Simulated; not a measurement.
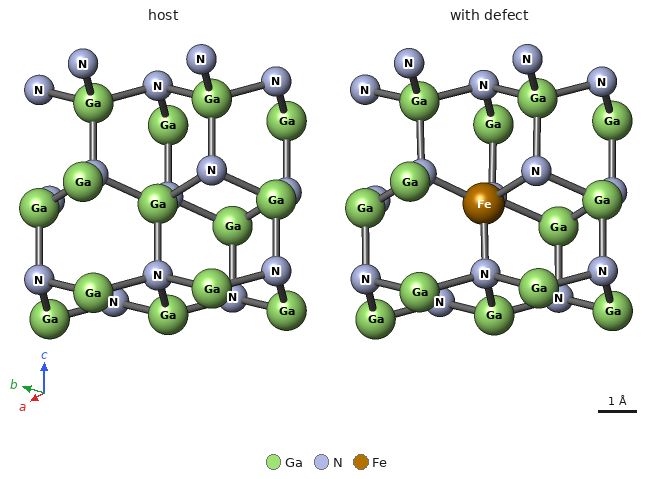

Left: perfect GaN. Right: the same region with one point defect, after relaxing the atoms in a supercell of 96 sites. The picture is a ball-and-stick view of the atoms within 4.6 Å of one point, in a slice 5.0 Å thick across the line of sight, seen from a free direction.

All numbers below come from DFT, PBEsol, PAW, plane waves. Set-up: plane-wave cutoff 420 eV; k-point mesh 1 × 1 × 1; mesh shifted by (0.25, 0.25, 0.25); collinear spin. Fermi-Dirac smearing of 0.01 eV. A uniform background neutralises the charged cell. The axes drawn are those of the host's conventional cell.

Which defect is it?

Answer. A gallium atom is replaced by iron.

The charge state of the cell is +1.

How does the lattice respond?

Answer. In the host the Ga atom has 4 N at 1.95 Å; the Fe atom ends with 4 N at 1.88 to 1.91 Å. Of the host's atoms, a nitrogen atom moves furthest from its site, by 0.08 Å. The cell's net moment is 4.00 μB.

Limits of the set-up: the cell is charged, on a uniform background, and energies carry no finite-size correction.

Cost: a run of the PBEsol relaxation behind this (96 atoms in its input) took 15 s (wall time) on one NVIDIA GB300 GPU, with 8 threads of Arm Neoverse V2. Launch command: `dft run in.yaml --threads 8 --pin off --max-ram 118750MiB --runs-dir r --events-out ev --progress --plain --backend cuda --devices 0,`. The machine was shared, and the program was a development build.
